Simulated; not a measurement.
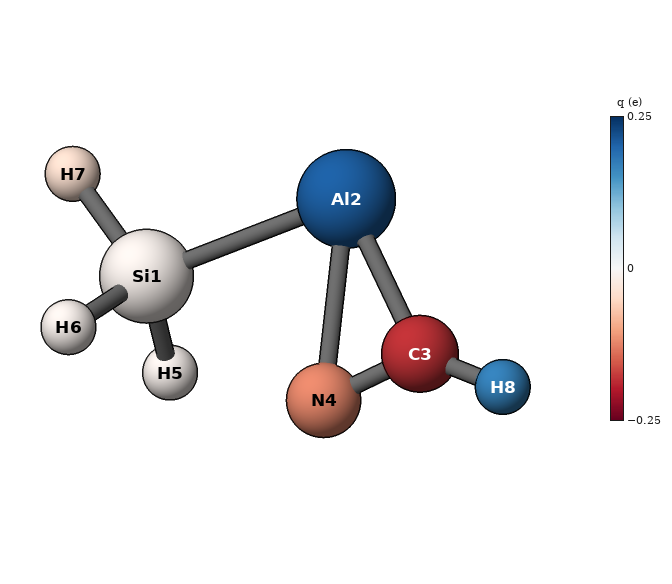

Atoms are coloured by their Mulliken charges. The geometry was computed by an optimisation with PBE0-D4/def2-TZVP. No frequency run is at hand to confirm it as a minimum. Method: RKS PBE0-D4/def2-TZVP.

List the Mulliken charges.

```json
{"atom": "Si1", "value (e)": "−0.01"}
{"atom": "Al2", "value (e)": "0.20"}
{"atom": "C3", "value (e)": "−0.18"}
{"atom": "N4", "value (e)": "−0.12"}
{"atom": "H5", "value (e)": "−0.01"}
{"atom": "H6", "value (e)": "−0.01"}
{"atom": "H7", "value (e)": "−0.04"}
{"atom": "H8", "value (e)": "0.17"}
```

Mulliken values depend strongly on the basis set and can even reverse the polarity of a bond.

The PBE0-D4/def2-TZVP run behind this (8 atoms in its input) took 26 s of wall time on 2 threads of Arm Neoverse V2. The host was shared, and the program was a development build.
